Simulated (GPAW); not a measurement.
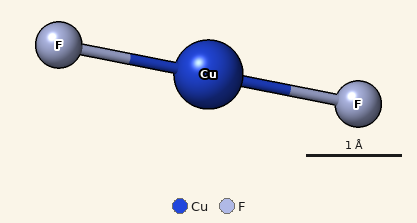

The input geometry (ball-and-stick view, seen at a tilt). Sticks mark near contacts.

CuF₂: property calculation

- system: CuF₂, multiplicity 2, SMILES [F][Cu][F]
- method: PBE/real-space grid, UKS, scalar-relativistic datasets (GPAW 26.7.0)

The geometry comes from this level: GFN2-xTB.

## Input file (CuF2_sp.py)
```python
import numpy as np
from ase import Atoms
from ase.units import Bohr, Debye
from gpaw import GPAW

positions_bohr = np.array(
              [[  0.000321,   0.000189,  -0.000397],
               [ -0.031294,  -0.038588,   3.212780],
               [  0.030973,   0.038399,  -3.212383]])
mol = Atoms('CuFF', positions=positions_bohr * Bohr)
mol.center(vacuum=4.5)
mol.set_initial_magnetic_moments([1.0, 0.0, 0.0])

dft = GPAW(mode='fd',
           h=0.18,
           xc='PBE',
           occupations={'name': 'fermi-dirac', 'width': 0.01, 'fixmagmom': True},
           maxiter=150,
           symmetry='off',
           txt='-')
mol.calc = dft

energy = mol.get_potential_energy()
print(f'Energy: {energy:.5f} eV')
forces = mol.get_forces()
print('Forces (eV/Ang)')
for symbol, f in zip(mol.symbols, forces):
    print(f'{symbol:2} {f[0]:9.4f} {f[1]:9.4f} {f[2]:9.4f}')
dipole = mol.get_dipole_moment() / Debye
print(f'Dipole = {np.linalg.norm(dipole):.3f} D')
print('Moments:', mol.get_magnetic_moments().round(3))
```

Machine: 1 thread of AMD EPYC (Zen 3), 64 GiB of memory available, shared host.

Run as:
```bash
python CuF2_sp.py > CuF2_sp.log
```

## What the program printed
```
__  _  _
 | _ |_)|_||  |
 |__||  | ||/\| - 26.7.0

units:  Angstrom and eV
cores:  1
OpenMP: False

Versions:
  Python: 3.12.14
  ASE:    3.29.0
  Numpy:  2.5.5
  Scipy:  1.18.1
  Libxc:  7.0.0

        _gpaw.cpython-312-x86_64-linux-gnu.so

Input parameters:
  mode=FD(),
  h=0.18,
  maxiter=150,
  occupations=Occupations(name='fermi-dirac', width=0.01, fixmagmom=True),
  symmetry=Symmetry(point_group=False, time_reversal=False),
  xc=XC(name='PBE')

Diagonalizing LCAO Hamiltonian
Converting LCAO to fd mode
       .---------------------.
      /|                     |
     / |                     |
    /  |                     |
   /   |                     |
  /    |                     |
 *     |                     |
 |     |                     |
 |     |       F             |
 |     |                     |
 |     |                     |
 |     |       Cu            |
 |     |                     |
 |     |       F             |
 |     |                     |
 |     .---------------------.
 |    /                     /
 |   /                     /
 |  /                     /
 | /                     /
 |/                     /
 *---------------------*

Atoms  # Å, Bohr magnetons
|   | symbol |        x |        y |        z |    initial magnetic moments |
|---|--------|----------|----------|----------|-----------------------------|
| 0 |     Cu | 4.516730 | 4.520520 | 6.199710 | ( 0.0000,  0.0000,  1.0000) |
| 1 |      F | 4.500000 | 4.500000 | 7.900050 | ( 0.0000,  0.0000,  0.0000) |
| 2 |      F | 4.532950 | 4.540740 | 4.500000 | ( 0.0000,  0.0000,  0.0000) |

Unit cell  # Å
| periodic |        x |        y |         z |   lengths |    angles |
|----------|----------|----------|-----------|-----------|-----------|
|       no | 9.032950 | 0.000000 |  0.000000 |  9.032950 | 90.000000 |
|       no | 0.000000 | 9.040740 |  0.000000 |  9.040740 | 90.000000 |
|       no | 0.000000 | 0.000000 | 12.400050 | 12.400050 | 90.000000 |

Number of symmetries: 1
Symmetry operations  # r_c * U_cc + t_c -> r_c
|   | kind |            matrix            |
|---|------|------------------------------|
| 0 |  E   |  1, 0, 0,  0, 1, 0,  0, 0, 1 |

BZ-sampling:
  Number of BZ points: 1
  Number of IBZ points: 1

  Monkhorst-Pack size: [1, 1, 1]
  Monkhorst-Pack shift: [0, 0, 0]

K-points  # in reciprocal-cell coordinates
|   |                                coordinates |     weight |
|---|--------------------------------------------|------------|
| 0 | (  0.00000000,   0.00000000,   0.00000000) | 1.00000000 |

Uniform wave function grid shape: (np.int64(51), np.int64(51), np.int64(67))
Spin-components: 2 (collinear spins)
Bands:           17
Projectors:      16
Spin-degeneracy: 1
Datatype:        float64

  Storage: CPU
  Wave functions: 47_400_624 bytes (47_400_624 per core)

Parallelization:
  kpt:    1
  domain: 1
  band:   1

Density:
  Valence electrons: 25.0
  Components: 2
  Grid points: [52 52 68]
  Charge: 0.0  # |e|

Potential:
  Grid points: [52 52 68]

species:
  Cu:
    name:    Copper
    Z:       29.0
    valence: 11
    core:    18
    charge:  0.0  # [|e|]
    file:    Cu.PBE.gz
    compensation charges:
      type: gauss
      rc: 0.33  # [Å]
      lmax: 2
    cutoffs:
      filter: 2.06  # [Å]
      core: 2.43  # [Å]
    projectors
    | kind |    occ | energy [eV] | rcut [Å] |
    |------|--------|-------------|----------|
    |   4s |  1.000 |      -4.609 |    1.164 |
    |   4p |  0.000 |      -0.698 |    1.164 |
    |   3d | 10.000 |      -5.039 |    1.058 |
    |    s |        |      22.603 |    1.164 |
    |    p |        |      26.513 |    1.164 |
    |    d |        |      22.172 |    1.058 |

    Using partial waves for Cu as LCAO basis

  F:
    name:    Fluorine
    Z:       9.0
    valence: 7
    core:    2
    charge:  0.0  # [|e|]
    file:    F.PBE.gz
    compensation charges:
      type: gauss
      rc: 0.20  # [Å]
      lmax: 2
    cutoffs:
      filter: 1.14  # [Å]
      core: 0.74  # [Å]
    projectors
    | kind |    occ | energy [eV] | rcut [Å] |
    |------|--------|-------------|----------|
    |   2s |  2.000 |     -29.898 |    0.635 |
    |   2p |  5.000 |     -11.110 |    0.635 |
    |    s |        |      -2.687 |    0.635 |
    |    p |        |      16.102 |    0.635 |
    |    d |        |       0.000 |    0.635 |

    Using partial waves for F as LCAO basis

Reference energy: -50449.613412  # eV

eigensolver:
  PPCG
  Converge bands: occupied
  niter=2

density mixing:
  MSR1-Mixer
  Pratt-step length: 0.05
  Maximum mixing coefficient: 0.75
  Old densities: 10
  SVD Regularization: 0.005
  Good broyden scale: 1.0
  Trust region scale: 1.0
  Backstep threshold: 4.0
  History deletion threshold: 6.0
  Fourier metric: weight=20.0, sigma=0.015

occupation numbers:
  Fixed magnetic moment: 1.000
  Fermi-Dirac:
    width: 0.0100  # eV

FastPoissonSolver using
    Stencil: 6*3+1=19 point O(h^6) finite-difference Laplacian
    FFT axes: []
    FST axes: [np.int64(0), np.int64(1), np.int64(2)]

xc functional:
  name: PBE with 2 nearest neighbor stencil
interpolation: tri-quintic # 5. degree polynomial

Initialization done in: 3.244 s

convergence criteria:
- Maximum [total energy] change in last 3 cyles: 0.0005 eV / valence electron
- Maximum integral of absolute [dens]ity change: 0.0001 electrons / valence electron
- Maximum integral of absolute [eigenst]ate change: 4e-08 eV^2 / valence electron
maximum number of iterations: 150

SCF iterations
|iter     |     time |      energy | eigst |  dens |  magmom |
|---------|----------|-------------|-------|-------|---------|
|iter:   1| 00:00:05 |  -14.798049 | +0.37 |       |  +0.9856|
|iter:   2| 00:00:08 |  -12.961320 | -0.39 | -0.77 |  +0.9864|
|iter:   3| 00:00:11 |  -10.511210 | +0.02 | -0.87 |  +0.9893|
|iter:   4| 00:00:14 |  -10.025577 | -0.01 | -1.05 |  +0.9927|
|iter:   5| 00:00:16 |  -10.107264 | -0.54 | -1.20 |  +0.9940|
|iter:   6| 00:00:19 |  -10.042132 | -0.81 | -1.26 |  +0.9984|
|iter:   7| 00:00:22 |  -10.018854 | -1.33 | -1.18 |  +0.9986|
|iter:   8| 00:00:26 |  -10.111422 | -1.58 | -1.73 |  +1.0005|
|iter:   9| 00:00:29 |  -10.134203 | -2.12 | -1.31 |  +1.0005|
|iter:  10| 00:00:32 |  -10.159405 | -2.05 | -1.45 |  +1.0004|
|iter:  11| 00:00:35 |  -10.189997 | -2.23 | -1.59 |  +1.0000|
|iter:  12| 00:00:38 |  -10.201071 | -2.34 | -1.90 |  +1.0000|
|iter:  13| 00:00:40 |  -10.201498c| -2.88 | -2.22 |  +0.9999|
|iter:  14| 00:00:43 |  -10.201909c| -3.65 | -2.70 |  +0.9999|
|iter:  15| 00:00:46 |  -10.201940c| -3.83 | -3.16 |  +1.0000|
|iter:  16| 00:00:50 |  -10.201982c| -4.42 | -3.12 |  +1.0000|
|iter:  17| 00:00:53 |  -10.201983c| -5.38 | -3.79 |  +1.0000|
|iter:  18| 00:00:56 |  -10.201984c| -5.93 | -3.92 |  +1.0000|
|iter:  19| 00:00:59 |  -10.201985c| -6.31 | -4.60c|  +1.0000|
|iter:  20| 00:01:01 |  -10.201985c| -6.78 | -4.84c|  +1.0000|
|iter:  21| 00:01:04 |  -10.201985c| -7.13 | -5.10c|  +1.0000|
|iter:  22| 00:01:07 |  -10.201985c| -7.44c| -5.46c|  +1.0000|

Converged in 22 steps
SCF loop duration: 63.138 s (2.870 s/step)
Energy contributions relative to reference atoms: (reference = -50449.613412)

Energy contributions:
  Kinetic:          -1.268659
  Coulomb:          -3.410697
  Zero:              0.515353
  External:          0.000000
  Xc:               -6.031051
  Entropy:          -0.013862
  Spinorbit:         0.000000
  ----------------------------
  Free energy:     -10.208916
  Extrapolated:    -10.201985

dipole moment: (0.000167, 0.000100, -0.000424)  # |e|*Ang

Total magnetic moment: (0.000000, 0.000000, 1.000000)

Local magnetic moments
|        x |        y |        z |
|----------|----------|----------|
| 0.000000 | 0.000000 | 0.595972 |  # Cu   0
| 0.000000 | 0.000000 | 0.160361 |  # F    1
| 0.000000 | 0.000000 | 0.160339 |  # F    2

Fermi levels: -2.606, -7.561
Eigenvalues  # (at kpt = [0.000, 0.000, 0.000])
| band index |      eig [eV] | occ [0-1] |      eig [eV] | occ [0-1] |
|------------|---------------|-----------|---------------|-----------|
|          0 |       -29.143 |     1.000 |       -28.794 |     1.000 |
|        ... |               |           |               |           |
|          5 |       -10.599 |     1.000 |       -10.438 |     1.000 |
|          6 |       -10.134 |     1.000 |        -9.718 |     1.000 |
|          7 |       -10.130 |     1.000 |        -9.717 |     1.000 |
|          8 |        -9.366 |     1.000 |        -8.956 |     1.000 |
|          9 |        -9.363 |     1.000 |        -8.953 |     1.000 |
|         10 |        -8.389 |     1.000 |        -7.984 |     1.000 |
|         11 |        -8.382 |     1.000 |        -7.561 |     0.504 |
|         12 |        -8.233 |     1.000 |        -7.561 |     0.496 |
|         13 |        -2.017 |     0.000 |        -1.929 |     0.000 |
|         14 |        -0.274 |     0.000 |        -0.260 |     0.000 |
|         15 |        -0.273 |     0.000 |        -0.260 |     0.000 |
|         16 |         0.866 |     0.000 |         0.880 |     0.000 |

Gap: 5.544 eV
Transition (v -> c):
  (s=1, k=0, n=12, [0.00, 0.00, 0.00]) -> (s=0, k=0, n=13, [0.00, 0.00, 0.00])
No difference between direct/indirect transitions
vacuum-level: 0.000  # V
Energy: -10.20198 eV

Forces  # eV/Ang
|        x |        y |        z |
|----------|----------|----------|
| -0.00124 | -0.00081 |  0.01951 |  # Cu   0
| -0.03612 | -0.07522 |  1.22819 |  # F    1
|  0.03656 |  0.07561 | -1.24774 |  # F    2

Force computation time: 0.184  # s
Forces (eV/Ang)
Cu   -0.0012   -0.0008    0.0195
F    -0.0361   -0.0752    1.2282
F     0.0366    0.0756   -1.2477
Dipole = 0.002 D
Moments: [0.596 0.16  0.16 ]
```

## Summary

- outcome: converged
- energy relative to the program's reference atoms: −10.2020 eV
- largest force: 1.251 eV/Å
- dipole moment: 0.00 D
- wall time: 68 s
- peak memory: 0.67 GiB

The record of the run, not the program, notes: fractional occupations.
